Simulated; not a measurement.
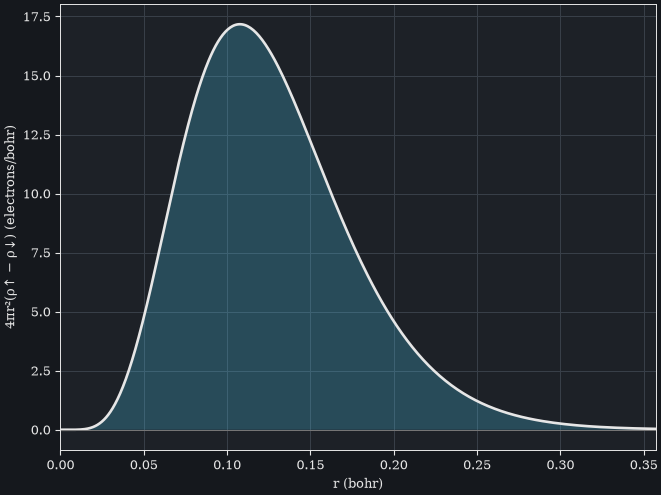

System: the U⁷²⁺ ion, configuration [Ar] 3d2 (high spin). The calculation used the in-house radial solver at this level: scalar-relativistic Kohn-Sham, SCAN, spin-polarised, spherical densities, finite nucleus.

The plot shows the radial spin density.

> Describe it and give its main numbers.

The curve integrates to 2 unpaired electrons, held by 3d (+2). Its largest value, 17.2 electrons/bohr, lies near r = 0.11 bohr. Regions of the opposite sign are negligible.

Run time: the run behind this needed 0.11 s of wall time on one thread (processor not recorded).
